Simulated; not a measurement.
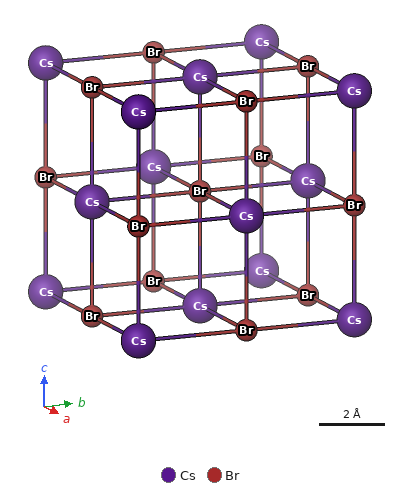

The input geometry (ball-and-stick view of the cell 4 times as large as that of the calculation, set on its symmetry axes, seen slightly off an axis). An atom can appear more than once, as a periodic image.

Wannier-function calculation of CsBr

- system: CsBr (Fm-3m, 2 atoms in the cell)
- method: maximally localised Wannier functions of r2SCAN bands, plane waves, PAW, no spin polarisation

The structure was built on a prototype by a generator. The geometry comes from this level: r2SCAN. It belongs to a series of runs on one base structure; here: cation s and anion p, disentangled.

## The input
```yaml
crystal:
  lattice:
    - [0.0, 3.6569616476, 3.6569616476]
    - [3.6569616476, 0.0, 3.6569616476]
    - [3.6569616476, 3.6569616476, 0.0]
  atoms:
    - { symbol: Cs, position: [0.0, 0.0, 0.0] }
    - { symbol: Br, position: [0.5, 0.5, 0.5] }
kpoints:
  mp_grid: { grid: [6, 6, 6] }
  band_path:
    path:
      - [[0.0, 0.0, 0.0], [0.5, 1.164740833828e-34, 0.5], [0.625, 0.25, 0.625]]
      - [[0.375, 0.375, 0.75], [0.0, 0.0, 0.0], [0.5, 0.5, 0.5], [0.5, 0.25, 0.75], [0.5, 1.164740833828e-34, 0.5]]
    npoints: 10
hamiltonian:
  xc: r2scan
scf:
  occupations: { method: fixed }
  n_extra_bands: 6
output:
  forces: false
  stress: false
  eigenvalues: true
  wannier:
    kmesh: [4, 4, 4]
    projections: [{ species: Cs, l: s, shell: 6 }, { species: Br, l: p, shell: 4 }]
    minimise: true
    write_hr: true
    conv_tol: 1.0e-08
    max_iter: 3000
    disentanglement: { window: [-9.24, 17.67], frozen_window: [-5.24, 6.47] }
```

## File wannier.win
```
! dft wannier90 interface
! projections by site (counted from 0) and shell: 0 6S, 1 4P
! states of the run's bands (counted from 1): 1-2, 6-26
num_bands = 23
num_wann  = 4
num_iter  = 2000
conv_tol = 1e-8
conv_window = 5
dis_win_min = -9.24
dis_win_max = 17.67
dis_froz_min = -5.24
dis_froz_max = 6.47
dis_num_iter = 10000
guiding_centres = true
write_hr = true

begin unit_cell_cart
Ang
                      0.0             3.6569616476             3.6569616476
             3.6569616476                      0.0             3.6569616476
             3.6569616476             3.6569616476                      0.0
end unit_cell_cart

begin atoms_frac
Cs                       0.0                      0.0                      0.0
Br                       0.5                      0.5                      0.5
end atoms_frac

mp_grid = 4 4 4
```

Hardware: 4 threads of Arm Neoverse V1, 24 GiB of memory available, shared host.

Run as:
```bash
dft run input.yaml --threads 4 --pin off --max-ram 3686MiB --backend cpu --events-out ev --progress --plain --runs-dir out
```

## The program's output
```
scf.n_extra_bands = 6 over 8 filled bands (N_el = 16.0): the run solves 14 bands
Engine: dft, aarch64-unknown-linux-gnu
Pseudopotentials: kind: paw
Pseudopotential: Cs, paw, valence charge 9, recommended cutoff 500 eV (meta_gga), Cs.paw
Pseudopotential: Br, paw, valence charge 7, recommended cutoff 500 eV (meta_gga), Br.paw
Functional definition: r2SCAN
  parameter k0 = 0.174
  parameter k1 = 0.065
  parameter a1 = 4.9479
  exchange = r2scan_x(k0 = k0, k1 = k1, a1 = a1)
  correlation = r2scan_c
Crystal: 2 atoms, lattice volume = 97.812 Å³
Basis set: ecut = 500 eV, 2445 PW (Γ), exchange–correlation on 160×160×160 points (64 copies of the dense FFT grid, shifted against one another)
Bands: 14, of which v1, the nominal top of the filled ones, is band 8 counted from 1 (7 counted from 0)
Symmetry: 48 space group operations
Space group: Fm-3m (ITA 225), of the structure as read, at distance tolerance 4.6e-5 Å
k-points: 16 of 216
Non-local potential: Cs, projectors of the file, l = 0: 3, l = 1: 2, l = 2: 2, l = 3: 2
Non-local potential: Br, projectors of the file, l = 0: 2, l = 1: 2, l = 2: 2
PAW form: soft (Blöchl's): semilocal exchange-correlation on the pseudo side does not see the compensation charge
PAW frozen core: Cs, regenerated for the run's functional (the file was generated under x = pbe(κ = 0.804, μ = 0.2195149727645171), c = pbe(β = 0.06672455060314922))
PAW frozen core: Br, regenerated for the run's functional (the file was generated under x = pbe(κ = 0.804, μ = 0.2195149727645171), c = pbe(β = 0.06672455060314922))
PAW one-centre angular grid: Cs, 302 points (default); XC on 160 Gauss nodes
PAW one-centre angular grid: Br, 302 points (default); XC on 160 Gauss nodes
Initial density: superposition of atomic densities (neutral atoms: chi_scale 0, normalization atom), corrected by the library's trained network
Initial wavefunctions: pseudopotential atomic-orbital guess
Functional: x = r2scan, c = r2scan; τ floored in thin density (d = 2e-4 eV/Å³)
SCF iter   1: F=—  HF=-8482.804900 eV  |F-HF|=—  |Δ(HF+E_count)|=         —  Δρ=2.27e-3  dr2=6.31e-3  dr2_τ=2.20e-3  ethr=1.77e-3  ⟨swp⟩=6.0  Hψ=1214  notcnv=0  defer=61
preconditioner: auto → none  [insulator: Δε(μ)=5.047 eV  Ē_g=12.950 eV  n_scr=14 (ndim 8)  ℏωp=14.0 eV  f_vac=0.096  ε∞_Penn≈2.2]
SCF iter   2: F=—  HF=-8482.824355 eV  |F-HF|=—  |Δ(HF+E_count)|=   1.95e-2  Δρ=8.64e-4  dr2=4.39e-4  dr2_τ=9.23e-5  ethr=3.95e-5  ⟨swp⟩=3.0  Hψ=551  notcnv=0  defer=62
SCF iter   3: F=—  HF=-8482.824514 eV  |F-HF|=—  |Δ(HF+E_count)|=   1.59e-4  Δρ=2.79e-4  dr2=4.92e-5  dr2_τ=9.27e-6  ethr=2.74e-6  ⟨swp⟩=2.1  Hψ=355  notcnv=0  defer=62
SCF iter   4: F=—  HF=-8482.824549 eV  |F-HF|=—  |Δ(HF+E_count)|=   3.51e-5  Δρ=7.36e-5  dr2=3.13e-6  dr2_τ=4.67e-7  ethr=3.08e-7  ⟨swp⟩=2.8  Hψ=354  notcnv=0  defer=59
iter 5 did not close the SCF: its close was put off for the readings that it lacked (scf_convergence_deferred on its scf_iter line)
SCF iter   5: F=-8482.824553 eV  HF=-8482.824553 eV  |F-HF|=6.55e-8  |Δ(HF+E_count)|=   3.54e-6  Δρ=3.62e-6  dr2=1.05e-8  dr2_τ=3.02e-9  ethr=1.95e-8  ⟨swp⟩=2.0  Hψ=328  notcnv=0  defer=62
SCF iter   6: F=-8482.824553 eV  HF=-8482.824553 eV  |F-HF|=1.13e-9  |Δ(HF+E_count)|=   7.03e-8  Δρ=6.45e-7  dr2=3.24e-10  dr2_τ=1.15e-10  ethr=6.58e-11  ⟨swp⟩=7.8  Hψ=1339  notcnv=0
SCF 1 converged in 6 iterations: F = -8482.824553 eV  dr2 = 3.24e-10
  greatest PAW one-centre occupation: 0.913 electrons in one spin orbital (limit 2), on the Cs atom at site 0 (counted from 0), in its partial waves of l = 0
NSCF: frozen V_eff on 62 k-points
NSCF: frozen V_eff on 11 k-points
the Wannier pass solved 11 of the 64 points of its mesh, and has the states at the others by symmetry: states obtained by the crystal's operations at points that were solved too leave a residual of 2.11e-13 eV (read by the count's bands and the next), within 6.67e-6 eV
NSCF: frozen V_eff on 11 k-points
the Wannier pass solved 11 of the 64 points of its mesh, and has the states at the others by symmetry: states obtained by the crystal's operations at points that were solved too leave a residual of 1.05e-13 eV (read by the count's bands and the next), within 6.67e-6 eV
NSCF: frozen V_eff on 11 k-points
the Wannier pass solved 11 of the 64 points of its mesh, and has the states at the others by symmetry: states obtained by the crystal's operations at points that were solved too leave a residual of 3.78e-13 eV (read by the count's bands and the next), within 6.67e-6 eV
NSCF: frozen V_eff on 11 k-points
the Wannier pass solved 11 of the 64 points of its mesh, and has the states at the others by symmetry: states obtained by the crystal's operations at points that were solved too leave a residual of 5.43e-13 eV (read by the count's bands and the next), within 6.67e-6 eV
SCF converged after 6 iterations
Free energy (F): -8482.824553 eV
Harris-Foulkes:  -8482.824553 eV  (|F-HF|=1.13e-9)
Internal energy: -8482.824553 eV  (E = F + TS)
E sigma→0 (E₀):  -8482.824553 eV
Fermi energy:    0.763148 eV
--- Per-component energies (eV) ---
  E_band       = -91.817839
  E_kinetic    = 277.267317
  E_local      = -522.015047  (includes V_loc(G=0)·N_el)
  E_nonlocal   = 99.035606
  E_hartree    = 162.785370
  E_xc         = -414.494897
  E_vxc        = -254.108455  (∫ρ·V_xc dr)
  E_paw        = -7363.396589  (= ΣΔE_a)
  E_vpaw       = -30.318867  (= ΣTr[D̂ρ^β])
  E_aug_tail   = -0.000000  (compensation charges beyond the density's cutoff)
  E_vtau       = 12.750983  (kinetic-family band-sum trace: ∫τ·v_τ [+ j·A + Jᵃ·Aᵃ] dr)
  E_ewald      = -721.897998
  E_core_change = -0.108314  (= ΣΔE_core)
  E_smearing   = -0.000000  (= −TS)
  E_closure    = -0.000000  (closes the sum)
  Σ components = -8482.824553   (vs F -8482.824553, Δ=0.00e0)
--- Band table (eV; the first three rows and the last of 16) ---
  k-point 0: bands = ["-19.0855", "-11.6767", "-5.4892", "-5.4892", "-5.4892", "0.7631", "0.7631", "0.7631", "5.6710", "7.7776", "7.7776", "7.7776", "8.7147", "8.7147"]
  k-point 1: bands = ["-19.0802", "-11.6869", "-5.5019", "-5.4907", "-5.4907", "0.5654", "0.6753", "0.6753", "6.2316", "7.6451", "8.0688", "8.0688", "9.1098", "9.1098"]
  k-point 2: bands = ["-19.0696", "-11.7072", "-5.5275", "-5.4934", "-5.4934", "0.2341", "0.5102", "0.5102", "7.4470", "7.7152", "8.8668", "8.8668", "10.1118", "10.1118"]
  k-point 15: bands = ["-19.0589", "-11.6831", "-5.7365", "-5.6491", "-5.5250", "0.4641", "0.6545", "0.6970", "6.8871", "8.4416", "8.7383", "9.9302", "10.4761", "10.8612"]
Wannier search: line search 1 of at most 3000: gauge-dependent spread (as the search counts it) 0.1618359 Å², largest recent change 5.9e-2 Å² and fall left 5.8e-5 Å² against conv_tol 1.0e-8 Å², 0 stops escaped
WARN: [file] by an estimate from the overlaps, the levels of the selected subspace lie 0.024 eV from the frozen bands on average, midway between mesh points. Up to 0.02 eV counts as a good interpolation. More projections, another frozen window or a finer output.wannier.kmesh can bring them closer
```

## File wannier.spreads.toml
```
omega_i_ang2 = 10.15411454646869
omega_d_ang2 = 0.0015660688639909917
omega_od_ang2 = 0.14218222255425902
omega_total_ang2 = 10.29786283788694
least_projectability = -9.814782518072392e-18
b_vectors_match_mmn = true
n_iter = 19
converged = true
rejected_fitted_steps = 0
dis_converged = true
dis_n_iter = 39
dis_n_moved = 1
dis_level_miss = 0.023589212574328798

[[wannier]]
r = [3.64351451261874, 3.6704087104114396, 3.6832341952177807]
spread = 1.9376019254528174

[[wannier]]
r = [3.6832344377769, 3.670408198978288, 3.6435149239850864]
spread = 1.9376019790919727

[[wannier]]
r = [3.643515300713252, 3.6306887412947106, 3.6435151636199525]
spread = 1.9376020078234575

[[wannier]]
r = [-1.82848015681067, -1.8284814911173215, -1.8284801570029927]
spread = 4.485056925518704

[[curvature_check]]
after_line_search = 8
omega_tilde_before_ang2 = 0.16176025786872067
krylov_steps = 32
lowest_ritz_value_ang2 = -0.04049695486212487
residual_ang2 = 1.3523296934389238e-20
settled = true
first_negative_step = 2
curvature_along_ang2 = -0.04038611870947799
angle_rad = 1.06735770761488
omega_tilde_after_ang2 = 0.14386548991973908
outcome = "escaped"

[[curvature_check]]
after_line_search = 19
omega_tilde_before_ang2 = 0.14374829141825002
krylov_steps = 19
lowest_ritz_value_ang2 = 0.009020864118764696
residual_ang2 = 6.177251014282285e-11
settled = true
outcome = "no-negative-curvature"
```

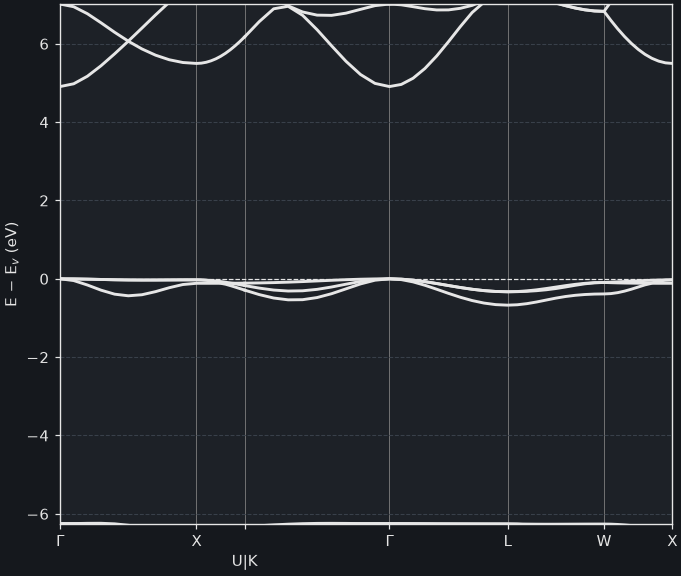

Band structure along Γ–X–U|K–Γ–L–W–X, with energies from the valence-band top. There is a gap of 4.91 eV on this path, direct, at Γ.

## Results in brief

| quantity | value |
| --- | --- |
| outcome | converged |
| space group (tolerance 0.01 Å) | Fm-3m (225) |
| electrons treated | 16 |
| free energy | −8482.8246 eV |
| total spread of the Wannier functions | 10.298 Å² |
| Fermi energy | 0.763 eV |
| gap on the k-point mesh | 4.91 eV |
| wall time | 6.6 s (CPU time 24 s) |
| peak memory | 0.56 GiB |
